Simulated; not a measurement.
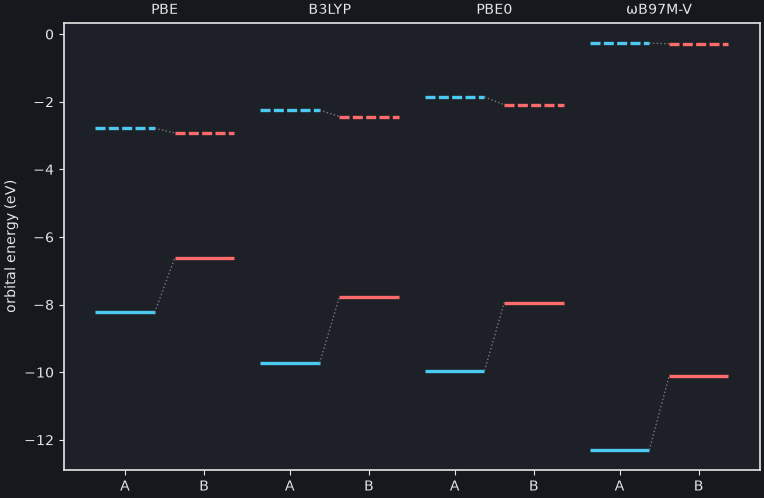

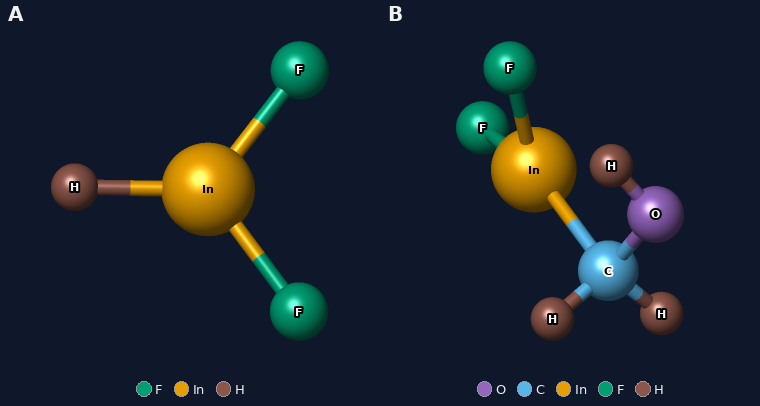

One change: A, InHF₂ (SMILES [F][InH][F]), becomes B, CH₃F₂InO (SMILES O[CH2][In]([F])[F]). H on In is replaced by CH₃O (bound through C). HOMO (solid) and LUMO (dashed) computed in def2-TZVPP at PBE0-D4/def2-TZVP geometries, both minima by their frequencies, gas phase.

What does the change do to HOMO and LUMO?

PBE: the HOMO rises by 1.60 eV, the LUMO falls by 0.13 eV, and the separation goes from 5.44 to 3.71 eV. B3LYP: the HOMO rises by 1.95 eV, the LUMO falls by 0.19 eV, and the separation goes from 7.48 to 5.34 eV. PBE0: the HOMO rises by 2.01 eV, the LUMO falls by 0.23 eV, and the separation goes from 8.10 to 5.85 eV. ωB97M-V: the HOMO rises by 2.19 eV, the LUMO falls by 0.02 eV, and the separation goes from 12.03 to 9.83 eV.

Do the functionals agree on the effect?

They agree on the direction for both levels; the HOMO shift lies between 1.60 and 2.19 eV and the LUMO shift between −0.23 and −0.02 eV, while the separations themselves differ by up to 6.6 eV between functionals.

Caveats: core potentials past krypton; spin-orbit coupling is left out, and with In it can shift these values; one conformer of each flexible molecule.
